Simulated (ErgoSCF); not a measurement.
# One shape, several levels: CH5B (SMILES BC)

Wanted: a comparison of 6 runs (HF/STO-3G, HF/3-21G, HF/def2-SVP, B3LYP/6-31G*, PBE0/def2-SVP, BLYP/6-311G**) of CH5B. 

The results are computed with ErgoSCF 3.8.

## 1. Starting point

CH5B: 7 atoms, total charge 0, spin state singlet. As SMILES, `BC`. The coordinates come from a GFN2-xTB relaxation.

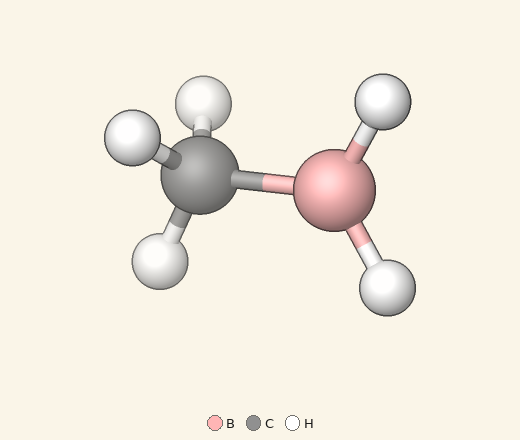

Viewed from a chosen angle; boron pink, carbon grey, hydrogen white.

## 2. A single-point energy at HF/STO-3G (run 1)

File job.ego:

```
# single point, CH5B
set_nthreads(1)
molecule_inline
B   -0.48730368  -1.62729986   0.05518000
C    0.30564430   1.21932688  -0.06789786
H    0.84491545  -3.07373403   1.06877240
H   -2.37625501  -2.34072816  -0.84419735
H    0.63381414   1.95760509   1.82745965
H    2.11602083   1.40572947  -1.03453057
H   -1.03681714   2.45911950  -1.00478628
EOF
tmpdir = "."
scf.max_number_of_iterations = 120
basis = "STO-3G"
scf.use_diagonalization = 1
scf.output_mulliken_pop = 1
run "HF"
```

The basis set STO-3G is read from a file made from the Basis Set Exchange's data (not shown).

Command:

```sh
$ ergo < job.ego
```

What it wrote:

```text
[...]
INSC SCF_general constructor, number of basis functions: 15
[...]
INSC Energy   1 =        -46.81202006718
[...]
INDE E_LUMO =          0.25247460141
[...]
INSC Energy  10 =        -64.66736818734  ( diff     -0.000000000000327 )
[...]
RESC CONVERGED after  10 iterations.
RESC FINAL ENERGY:        -64.66736818734
[...]
INSC SCF: dipole_moment_x [atomic units] =       0.06257929
INSC SCF: dipole_moment_y [atomic units] =       0.11179494
INSC SCF: dipole_moment_z [atomic units] =       0.00917429
[...]
```

Wall time 0.64 s (1 thread of Arm Neoverse V2, shared host); peak memory 0.26 GiB.

## 3. A single-point energy at HF/3-21G (run 2)

File input.xyz:

```xyz
7
CH5B
B     -0.257870    -0.861130     0.029200
C      0.161740     0.645240    -0.035930
H      0.447110    -1.626550     0.565570
H     -1.257460    -1.238660    -0.446730
H      0.335400     1.035920     0.967050
H      1.119750     0.743880    -0.547450
H     -0.548660     1.301310    -0.531710
```

File ergo.in:

```
# HF on CH5B
set_nthreads(1)
molecule "input.xyz"
tmpdir = "."
scf.use_diagonalization = 1
scf.output_mulliken_pop = 1
basis = "3-21G"
scf.max_number_of_iterations = 120
run "HF"
```

The basis set 3-21G is read from a file made from the Basis Set Exchange's data (not shown).

Command:

```sh
$ ergo ergo.in
```

What it wrote:

```text
[...]
INSC SCF_general constructor, number of basis functions: 28
[...]
INSC Energy   1 =        -33.93088480458
[...]
INDE E_LUMO =          0.10257643147
[...]
INSC Energy  11 =        -65.07739471452  ( diff     -0.000000000002558 )
[...]
RESC CONVERGED after  11 iterations.
RESC FINAL ENERGY:        -65.07739471452
[...]
INSC SCF: dipole_moment_x [atomic units] =       0.08306299
INSC SCF: dipole_moment_y [atomic units] =       0.16040114
INSC SCF: dipole_moment_z [atomic units] =       0.01024225
[...]
```

It took 0.74 s on 1 thread of Arm Neoverse V2, shared host; peak memory 0.26 GiB.

Runs 3 to 5 aren't shown in full; the table further down has their settings and results.

## 4. The energy at BLYP/6-311G(d,p) (run 6)

input.xyz, as its differences from that of step 3:

```diff
@@ -1,3 +1,3 @@
 7
-CH5B
+
 B     -0.257870    -0.861130     0.029200
```

File input.ego:

```
set_nthreads("env")
molecule "input.xyz"
scf.max_number_of_iterations = 120
scf.output_mulliken_pop = 1
scf.use_diagonalization = 1
XC.angint = 41
tmpdir = "."
XC.radint = 1e-11
XC.sparse_mode = 0
basis = "6-311G**"
run "BLYP"
```

The basis set 6-311G** is read from a file made from the Basis Set Exchange's data (not shown).

Command:

```sh
$ ergo < input.ego
```

What it wrote:

```text
[...]
INDF Weighted mixed functional:
[...]
INSC Energy   1 =        -23.88430677093
[...]
INDE E_LUMO =         -0.07897729441
[...]
INSC Energy  13 =        -65.90731023555  ( diff     -0.000000000000909 )
[...]
RESC CONVERGED after  13 iterations.
RESC FINAL ENERGY:        -65.90731023555
[...]
INSC SCF: dipole_moment_x [atomic units] =       0.10046559
INSC SCF: dipole_moment_y [atomic units] =       0.23040189
INSC SCF: dipole_moment_z [atomic units] =       0.00651398
[...]
```

Wall time 5.4 s (1 thread of Arm Neoverse V2, shared host); peak memory 0.26 GiB.

## 5. All runs side by side

```tsv
run	level	integration grid	radint	energy (Eh)	dipole moment (D)	wall time
1	HF/STO-3G	–	–	-64.667368	0.33	0.64 s
2	HF/3-21G	–	–	-65.077395	0.46	0.74 s
3	HF/def2-SVP	–	–	-65.394920	0.46	4.2 s
4	B3LYP/6-31G* (spherical functions)	Turbo	1e-11	-65.944227	0.63	3.6 s
5	PBE0/def2-SVP	Turbo	1e-11	-65.792728	0.67	6 s
6	BLYP/6-311G**	Turbo	1e-11	-65.907310	0.64	5.4 s
```

## 6. Summary of results

| quantity | value |
| --- | --- |
| run 6: total energy | -65.90731 Eh |
| run 6: dipole moment | 0.64 D |

What this shows: The dipole moment (its size) runs from 0.33 D (HF/STO-3G) to 0.67 D (PBE0/def2-SVP). The two ends differ in method and basis. Totals of different functionals can't be ranked against each other. In run 1 the basis is minimal, so the values are rough. All runs together took 21 s, the longest 6 s.
